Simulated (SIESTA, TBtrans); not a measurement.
**Transport through 15 atomic layers of Ge(001) between NiSi2(001) leads (relaxed at zero bias, lead layers held)**

Which level of theory is enough for the transmission of 15 atomic layers of Ge(001) between NiSi2(001) leads (relaxed at zero bias, lead layers held)? The current runs along the third cell vector; the first and last atoms are layers of the leads.

Program: SIESTA 5.4.2 and TBtrans 5.4.2. Level of theory: PBE, numerical atomic orbitals (DZP), PseudoDojo norm-conserving files converted to PSML; other levels are named step by step, in the first sound run; inputs show where later runs differ. Results are calculated unless marked as measured.

## Step 1: Set-up

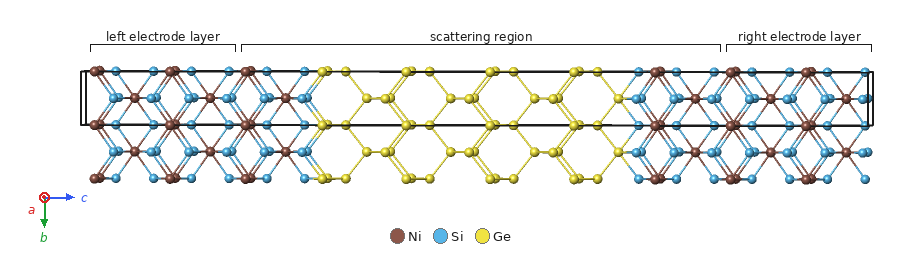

The cell as given, from the side, with the c axis across the page (nickel brown, silicon blue, germanium yellow). 1×2×1 cells are drawn. Some periodic images of atoms are drawn too.

The cell holds 53 atoms: 12 Ni, 26 Si and 15 Ge. Cell: a = 3.847 Å, b = 3.847 Å, c = 56.728 Å, α = 90.0°, β = 90.0°, γ = 90.0°. Regions: left electrode layer, 12 atoms (4 Ni and 8 Si); scattering region, 29 atoms (4 Ni, 10 Si and 15 Ge); right electrode layer, 12 atoms (4 Ni and 8 Si). The structure's axis is c.

## Step 2: Relaxing the channel

The cell was put together by a script, and a conductance hangs on how the channel binds, so the channel relaxes first, in a cell of fixed length. The input lists the atoms that are held; the electrode layers are among them, since they must match the electrode run.

RELAX.fdf

```
SystemLabel RELAX
NumberOfAtoms 53
NumberOfSpecies 3
%block ChemicalSpeciesLabel
  1 28 Ni
  2 14 Si
  3 32 Ge
%endblock ChemicalSpeciesLabel
LatticeConstant 1.0 Ang
%block LatticeVectors
  3.846661 0.000000 0.000000
  0.000000 3.846661 0.000000
  0.000000 0.000000 56.728000
%endblock LatticeVectors
AtomicCoordinatesFormat Ang
%block AtomicCoordinatesAndAtomicSpecies
  0.000000 0.000000 0.680000 1
  1.923330 0.000000 2.040000 2
  0.000000 1.923330 2.040000 2
  1.923330 1.923330 3.400000 1
  1.923330 0.000000 4.760000 2
  0.000000 1.923330 4.760000 2
  0.000000 0.000000 6.120000 1
  1.923330 0.000000 7.480000 2
  0.000000 1.923330 7.480000 2
  1.923330 1.923330 8.840000 1
  1.923330 0.000000 10.200000 2
  0.000000 1.923330 10.200000 2
  0.000000 0.000000 11.560000 1
  1.923330 0.000000 12.920000 2
  0.000000 1.923330 12.920000 2
  1.923330 1.923330 14.280000 1
  1.923330 0.000000 15.640000 2
  0.000000 1.923330 15.640000 2
  0.000000 0.000000 17.100000 3
  1.923330 0.000000 18.612000 3
  1.923330 1.923330 20.124000 3
  0.000000 1.923330 21.636000 3
  0.000000 0.000000 23.148000 3
  1.923330 0.000000 24.660000 3
  1.923330 1.923330 26.172000 3
  0.000000 1.923330 27.684000 3
  0.000000 0.000000 29.196000 3
  1.923330 0.000000 30.708000 3
  1.923330 1.923330 32.220000 3
  0.000000 1.923330 33.732000 3
  0.000000 0.000000 35.244000 3
  1.923330 0.000000 36.756000 3
  1.923330 1.923330 38.268000 3
  1.923330 0.000000 39.728000 2
  0.000000 1.923330 39.728000 2
  0.000000 0.000000 41.088000 1
  1.923330 0.000000 42.448000 2
  0.000000 1.923330 42.448000 2
  1.923330 1.923330 43.808000 1
  1.923330 0.000000 45.168000 2
  0.000000 1.923330 45.168000 2
  0.000000 0.000000 46.528000 1
  1.923330 0.000000 47.888000 2
  0.000000 1.923330 47.888000 2
  1.923330 1.923330 49.248000 1
  1.923330 0.000000 50.608000 2
  0.000000 1.923330 50.608000 2
  0.000000 0.000000 51.968000 1
  1.923330 0.000000 53.328000 2
  0.000000 1.923330 53.328000 2
  1.923330 1.923330 54.688000 1
  1.923330 0.000000 56.048000 2
  0.000000 1.923330 56.048000 2
%endblock AtomicCoordinatesAndAtomicSpecies
XC.Functional GGA
XC.Authors PBE
PAO.BasisSize DZP
PAO.EnergyShift 0.01 Ry
PAO.SplitNorm 0.15
Mesh.Cutoff 200 Ry
ElectronicTemperature 1200 K
Spin non-polarized
MaxSCFIterations 100
SCF.MustConverge false
SCF.DM.Tolerance 0.001
SCF.H.Tolerance 0.01 eV
SCF.Mixer.Method Pulay
SCF.Mixer.Weight 0.1
SCF.Mixer.History 8
WriteMullikenPop 1
%block kgrid.MonkhorstPack
  3 0 0 0.0
  0 3 0 0.0
  0 0 1 0.0
%endblock kgrid.MonkhorstPack
MD.TypeOfRun Broyden
MD.Steps 14
MD.MaxForceTol 0.1 eV/Ang
MD.MaxDispl 0.15 Ang
Geometry.Must.Converge false
WriteForces true
WriteMDXmol true
%block Geometry.Constraints
  atom [1 -- 12]
  atom [42 -- 53]
%endblock Geometry.Constraints
```

Command:

```console
$ OMP_NUM_THREADS=1 mpirun -n 4 siesta RELAX.fdf > relax.out
```

The log of the run:

```text
[set-up: chosen lines alone; mixer, timer, moment and ruler lines and repeats of a warning are left out throughout]
                           *  WELCOME TO SIESTA  *
reinit: Reading from file RELAX.fdf
reinit: System Label: RELAX
Semicore shell(s) with  8 electrons included in the valence for Ni
Semicore shell(s) with 10 electrons included in the valence for Ge
%block PAO.Basis                 # Define Basis set
# WARNING: This information might be incomplete!
Ni                    5                    # Species label, number of l-shells
 n=3   0   1                         # n, l, Nzeta
   2.208
   1.000
 n=4   0   2                         # n, l, Nzeta
   6.167      4.453
   1.000      1.000
 n=3   1   1                         # n, l, Nzeta
   2.442
   1.000
 n=4   1   1                         # n, l, Nzeta
   6.167
   1.000
 n=3   2   2                         # n, l, Nzeta
   3.774      2.322
   1.000      1.000
Si                    2                    # Species label, number of l-shells
 n=3   0   2                         # n, l, Nzeta
   5.392      3.847
   1.000      1.000
 n=3   1   2 P   1                   # n, l, Nzeta, Polarization, NzetaPol
   6.844      4.952
   1.000      1.000
Ge                    4                    # Species label, number of l-shells
 n=4   0   2                         # n, l, Nzeta
   5.264      3.748
   1.000      1.000
 n=4   1   2                         # n, l, Nzeta
   6.996      5.083
   1.000      1.000
 n=3   2   1                         # n, l, Nzeta
   2.782
   1.000
 n=4   2   1                         # n, l, Nzeta
   6.996
   1.000
%endblock PAO.Basis
siesta: System type = bulk
initatomlists: Number of atoms, orbitals, and projectors:     53   836   954
redata: Spin configuration                          = none
redata: Mesh Cutoff                                 =   200.0000 Ry
redata: Max. number of SCF Iter                     =      100
Total number of electrons:   530.000000
siesta: k-grid: Number of k-points = 5
  [ 1 -- 12 ]
  [ 42 -- 53 ]
                        Begin Broyden opt. move =      0
Attempting to read DM from file... Failed...
InitMesh: MESH = 36 x 36 x 486 = 629856
InitMesh: Mesh cutoff (required, used) =   200.000   202.852 Ry
[...]
iscf     Eharris(eV)        E_KS(eV)     FreeEng(eV)     dDmax    Ef(eV) dHmax(eV)
   scf:    1   -91836.099997   -93472.051061   -93472.453288  1.625927 -2.659757174.205219
   scf:    2   645337.192973   147085.786634   147084.912919  2.736912 -7.482791**********
   scf:    3   -88793.507338   -92484.206849   -92484.938734  3.141926 -3.865998192.841282
   scf:    4   -94327.251872   -94188.955854   -94189.513208  0.658634 -3.546487 20.307854
   scf:    5   -94199.710807   -94204.776926   -94205.281628  0.079693 -3.573468 16.647686
   scf:    6   -94022.143434   -94149.240935   -94149.765938  0.056042 -3.586765 69.454456
   scf:    7   -94204.759969   -94208.677372   -94209.156058  0.068526 -3.597367 10.868977
   scf:    8   -94209.879310   -94209.892327   -94210.368893  0.017590 -3.608056  6.635055
   scf:    9   -94210.870397   -94210.459730   -94210.933284  0.009735 -3.616608  3.940610
   scf:   10   -94210.999546   -94210.775929   -94211.248496  0.014965 -3.626136  1.845945
   scf:   11   -94210.933545   -94210.877084   -94211.349120  0.010119 -3.631746  1.199499
   scf:   12   -94210.994455   -94210.942898   -94211.414428  0.008310 -3.634685  0.972672
[... 135 or more further cycles, with the geometry moves between them ...]
   scf:    6   -94210.234473   -94211.188281   -94211.749260  0.058862 -3.653774  4.849081
   scf:    7   -94211.476737   -94211.486900   -94212.044889  0.013861 -3.647710  3.149473
   scf:    8   -94211.605347   -94211.574713   -94212.134378  0.005066 -3.649316  2.490772
   scf:    9   -94211.662535   -94211.625882   -94212.186021  0.001990 -3.649117  1.475908
   scf:   10   -94211.660736   -94211.647373   -94212.207644  0.000882 -3.649356  0.691460
   scf:   11   -94211.654702   -94211.653786   -94212.213714  0.000995 -3.649867  0.155419
   scf:   12   -94211.654064   -94211.654065   -94212.213943  0.000291 -3.649750  0.035050
   scf:   13   -94211.654056   -94211.654075   -94212.213959  0.000181 -3.649738  0.041568
   scf:   14   -94211.654124   -94211.654103   -94212.213970  0.000225 -3.649717  0.020570
   scf:   15   -94211.654089   -94211.654097   -94212.213975  0.000202 -3.649719  0.019438
   scf:   16   -94211.654086   -94211.654092   -94212.213980  0.000341 -3.649699  0.015284
   scf:   17   -94211.654108   -94211.654101   -94212.213983  0.000301 -3.649669  0.008958
SCF Convergence by DM+H criterion
max |DM_out - DM_in|         :     0.0003005206
max |H_out - H_in|      (eV) :     0.0089581234
SCF cycle converged after 17 iterations
[...]
siesta: E_KS(eV) =           -94211.6541
[...]
Max    0.084718    constrained
[...]
outcoor: Relaxed atomic coordinates (Ang):
[...]
siesta: Final energy (eV):
siesta:  Band Struct. =  -14285.468474
siesta:       Kinetic =   54351.655788
siesta:       Hartree =   36187.572843
siesta:         Edftu =       0.000000
siesta:       Eso     =       0.000000
siesta:    Ext. field =       0.000000
siesta:         Exch. =  -16067.525455
siesta:         Corr. =    -979.172144
siesta:     Bulk bias =       0.000000
siesta:   Exch.-corr. =  -17046.697600
siesta:  Ion-electron = -126610.966692
siesta:       Ion-ion =  -41093.218441
siesta:       Ekinion =       0.000000
siesta: D3 dispersion =       0.000000
siesta:         Total =  -94211.654101
siesta:         Fermi =      -3.649669
[...]
WARNING: BASIS_ENTHALPY and BASIS_HARRIS_ENTHALPY files are deprecated. They will be removed in future releases.
[...]
Job completed
Job completed
```

It took 23 min on 4 MPI ranks of Arm Neoverse V1, shared host; peak memory 1.4 GiB.

The steps of the relaxation:

| step | energy less that of the first step (eV) |
| --- | --- |
| 1 | 0.0000 |
| 2 | -0.1827 |
| 3 | -0.3924 |
| 4 | -0.4560 |
| 5 | -0.4862 |
| 6 | -0.5030 |
| 7 | -0.5196 |
| 8 | -0.5303 |
| 9 | -0.5382 |
| 10 | -0.5445 |

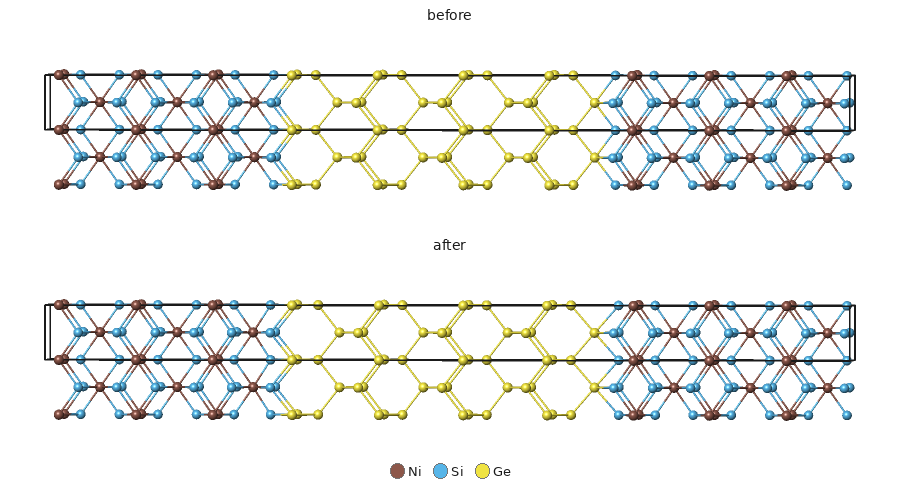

The structure before and after the relaxation, drawn at the same scale.

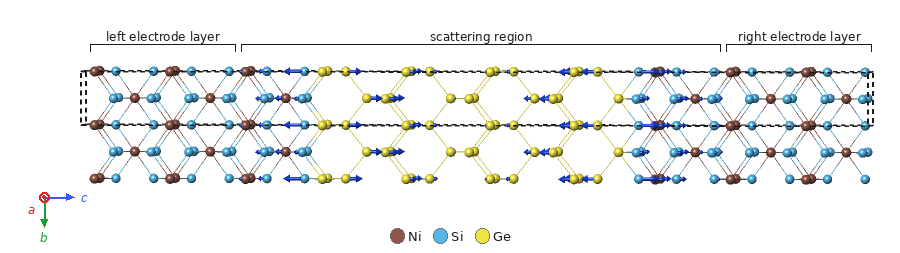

Displacements in the relaxation, exaggerated; the longest in the cell stands for 0.22 Å. 1×2×1 cells are drawn. Some periodic images of atoms are drawn too.

The atoms that moved most (Å):

| atom | dx | dy | dz | length |
| --- | --- | --- | --- | --- |
| Si34 | 0.000 | 0.000 | 0.224 | 0.224 |
| Si17 | 0.000 | 0.000 | -0.222 | 0.222 |
| Ge20 | 0.000 | 0.000 | 0.161 | 0.161 |
| Ge32 | 0.000 | 0.000 | -0.161 | 0.161 |
| Ge21 | 0.000 | 0.000 | 0.153 | 0.153 |
| Ge31 | 0.000 | 0.000 | -0.152 | 0.152 |
| Ge30 | 0.000 | 0.000 | -0.135 | 0.135 |
| Ge22 | 0.000 | 0.000 | 0.134 | 0.134 |

This step gave:

```yaml
free_energy: -94212.2140 eV
fermi_energy: -3.650 eV
orbitals: 836
largest_force_component_on_a_free_atom: 0.08472 eV/Å
geometry_steps: 11
```

The path lists 10 of the run's 11 geometries; the energy of the last one is missing from the table. From the first geometry to the last the energy changes by -0.548 eV.

## Step 3: One principal layer of the lead

This step: PBE, numerical atomic orbitals (DZP), PseudoDojo norm-conserving files converted to PSML; periodic bulk run (SIESTA 5.4.2).

System of this step: principal layer of the lead. The cell holds 12 atoms: 4 Ni and 8 Si. Its edges and angles: a = 3.847 Å, b = 3.847 Å, c = 10.880 Å, α = 90.0°, β = 90.0°, γ = 90.0°. The structure's axis is c.

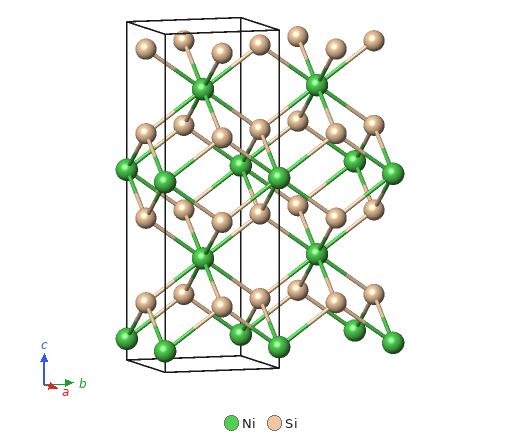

The cell of this step (nickel green, silicon light orange). 1×2×1 cells are drawn. Some periodic images of atoms are drawn too.

First the electrode alone: a periodic run of one principal layer, saved for the self-energies. Its Fermi level is the reference for all that follows.

ELEC.fdf

```
SystemLabel ELEC
NumberOfAtoms 12
NumberOfSpecies 3
%block ChemicalSpeciesLabel
  1 28 Ni
  2 14 Si
  3 32 Ge
%endblock ChemicalSpeciesLabel
LatticeConstant 1.0 Ang
%block LatticeVectors
  3.846661 0.000000 0.000000
  0.000000 3.846661 0.000000
  0.000000 0.000000 10.880000
%endblock LatticeVectors
AtomicCoordinatesFormat Ang
%block AtomicCoordinatesAndAtomicSpecies
  0.000000 0.000000 0.680000 1
  1.923330 0.000000 2.040000 2
  0.000000 1.923330 2.040000 2
  1.923330 1.923330 3.400000 1
  1.923330 0.000000 4.760000 2
  0.000000 1.923330 4.760000 2
  0.000000 0.000000 6.120000 1
  1.923330 0.000000 7.480000 2
  0.000000 1.923330 7.480000 2
  1.923330 1.923330 8.840000 1
  1.923330 0.000000 10.200000 2
  0.000000 1.923330 10.200000 2
%endblock AtomicCoordinatesAndAtomicSpecies
XC.Functional GGA
XC.Authors PBE
PAO.BasisSize DZP
PAO.EnergyShift 0.01 Ry
PAO.SplitNorm 0.15
Mesh.Cutoff 300 Ry
ElectronicTemperature 300 K
Spin non-polarized
MaxSCFIterations 200
SCF.MustConverge true
SCF.DM.Tolerance 0.0001
SCF.H.Tolerance 0.001 eV
SCF.Mixer.Method Pulay
SCF.Mixer.Weight 0.05
SCF.Mixer.History 10
WriteMullikenPop 1
%block kgrid.MonkhorstPack
  6 0 0 0.0
  0 6 0 0.0
  0 0 10 0.0
%endblock kgrid.MonkhorstPack
Diag.ParallelOverK true
TS.HS.Save true
TS.DE.Save true
```

Command:

```console
$ OMP_NUM_THREADS=1 mpirun -n 4 siesta ELEC.fdf > periodic.lead.out
```

The log of the run:

```text
[set-up: chosen lines alone; mixer, timer, moment and ruler lines and repeats of a warning are left out throughout]
                           *  WELCOME TO SIESTA  *
reinit: Reading from file ELEC.fdf
reinit: System Label: ELEC
Semicore shell(s) with  8 electrons included in the valence for Ni
Semicore shell(s) with 10 electrons included in the valence for Ge
%block PAO.Basis                 # Define Basis set
# WARNING: This information might be incomplete!
Ni                    5                    # Species label, number of l-shells
 n=3   0   1                         # n, l, Nzeta
   2.208
   1.000
 n=4   0   2                         # n, l, Nzeta
   6.167      4.453
   1.000      1.000
 n=3   1   1                         # n, l, Nzeta
   2.442
   1.000
 n=4   1   1                         # n, l, Nzeta
   6.167
   1.000
 n=3   2   2                         # n, l, Nzeta
   3.774      2.322
   1.000      1.000
Si                    2                    # Species label, number of l-shells
 n=3   0   2                         # n, l, Nzeta
   5.392      3.847
   1.000      1.000
 n=3   1   2 P   1                   # n, l, Nzeta, Polarization, NzetaPol
   6.844      4.952
   1.000      1.000
Ge                    4                    # Species label, number of l-shells
 n=4   0   2                         # n, l, Nzeta
   5.264      3.748
   1.000      1.000
 n=4   1   2                         # n, l, Nzeta
   6.996      5.083
   1.000      1.000
 n=3   2   1                         # n, l, Nzeta
   2.782
   1.000
 n=4   2   1                         # n, l, Nzeta
   6.996
   1.000
%endblock PAO.Basis
siesta: System type = bulk
initatomlists: Number of atoms, orbitals, and projectors:     12   180   216
redata: Spin configuration                          = none
redata: Mesh Cutoff                                 =   300.0000 Ry
redata: Max. number of SCF Iter                     =      200
Total number of electrons:   104.000000
siesta: k-grid: Number of k-points = 204
Attempting to read DM from file... Failed...
InitMesh: MESH = 48 x 48 x 120 = 276480
InitMesh: Mesh cutoff (required, used) =   300.000   336.207 Ry
[...]
iscf     Eharris(eV)        E_KS(eV)     FreeEng(eV)     dDmax    Ef(eV) dHmax(eV)
   scf:    1   -18777.183513   -19062.535487   -19062.541003  1.597905 -2.177075 38.068477
   scf:    2   -19205.392077   -19143.974505   -19143.979921  0.187295 -2.601278 21.899281
   scf:    3   -19191.070126   -19182.183376   -19182.193745  0.189200 -3.497025  2.023338
   scf:    4   -19178.293443   -19181.232548   -19181.239937  0.065159 -3.787341  3.479572
   scf:    5   -19182.729747   -19182.056577   -19182.064379  0.049859 -3.746356  2.400752
   scf:    6   -19182.173423   -19182.512414   -19182.521744  0.023427 -3.576687  0.840289
   scf:    7   -19182.588806   -19182.573654   -19182.582074  0.006071 -3.618702  0.049018
   scf:    8   -19182.571824   -19182.573442   -19182.581715  0.002244 -3.623916  0.091742
   scf:    9   -19182.574336   -19182.574044   -19182.582371  0.000520 -3.620293  0.026455
   scf:   10   -19182.573887   -19182.574038   -19182.582404  0.000353 -3.617942  0.018081
   scf:   11   -19182.574068   -19182.574054   -19182.582416  0.000074 -3.618247  0.013499
mix: Pulay -- inversion failed, > SVD [rank/size] 4 / 9
   scf:   12   -19182.574049   -19182.574051   -19182.582414  0.000011 -3.618196  0.014276
   scf:   13   -19182.574096   -19182.574080   -19182.582431  0.000100 -3.618898  0.000961
   scf:   14   -19182.574082   -19182.574081   -19182.582431  0.000007 -3.618950  0.000012
SCF Convergence by DM+H criterion
max |DM_out - DM_in|         :     0.0000073206
max |H_out - H_in|      (eV) :     0.0000118661
SCF cycle converged after 14 iterations
[...]
siesta: E_KS(eV) =           -19182.5741
[...]
Max    0.000005    constrained
[...]
siesta: Final energy (eV):
siesta:  Band Struct. =   -3127.168437
siesta:       Kinetic =    8947.798255
siesta:       Hartree =    7856.340555
siesta:         Edftu =       0.000000
siesta:       Eso     =       0.000000
siesta:    Ext. field =       0.000000
siesta:         Exch. =   -2513.966999
siesta:         Corr. =    -165.700561
siesta:     Bulk bias =       0.000000
siesta:   Exch.-corr. =   -2679.667560
siesta:  Ion-electron =  -25004.044324
siesta:       Ion-ion =   -8303.001007
siesta:       Ekinion =       0.000000
siesta: D3 dispersion =       0.000000
siesta:         Total =  -19182.574081
siesta:         Fermi =      -3.618950
[...]
WARNING: BASIS_ENTHALPY and BASIS_HARRIS_ENTHALPY files are deprecated. They will be removed in future releases.
[...]
Mulliken Atomic Populations:
Atom #   charge [q] valence [e]  Species
     1     0.341041   17.658959  Ni
     2    -0.170521    4.170521  Si
     3    -0.170521    4.170521  Si
     4     0.341041   17.658959  Ni
     5    -0.170521    4.170521  Si
     6    -0.170521    4.170521  Si
     7     0.341041   17.658959  Ni
     8    -0.170521    4.170521  Si
     9    -0.170521    4.170521  Si
    10     0.341041   17.658959  Ni
    11    -0.170521    4.170521  Si
    12    -0.170521    4.170521  Si
--------------------
 Total     0.000000
[...]
Job completed
Job completed
```

Elapsed: 44 s, on 4 MPI ranks; peak memory 1 GiB.

Numbers from this step:

| Quantity | Value |
| --- | --- |
| free energy | -19182.5824 eV |
| Fermi energy | -3.619 eV |
| orbitals | 180 |
| largest coupling past the next principal layer | 0 eV |

SIESTA lists orbital radii in bohr. The longest on the lead's atoms, 6.84 bohr, is 3.62 Å, so two such orbitals overlap up to 7.24 Å; the nearest atoms of layers two apart are 12.39 Å apart. The projectors of the pseudopotentials let the Hamiltonian reach a little farther than the overlap.

A principal layer may touch only the next one. The stored Hamiltonian has no element past the next layer.

(Part 1 of 3 ends here.)

[Logs are printed without paths, hosts, clocks, repeated set-up lines and the standing remarks that a program may print on its own settings, such as how far it seeks lower states.]

[Hosts, paths, dates, database ids (printed as entryN), source tags and the programs' standing remarks are cut or masked in the printed files.]

[The hand estimate by Mott's formula is printed only where it lies within 25 % of the full integral.]
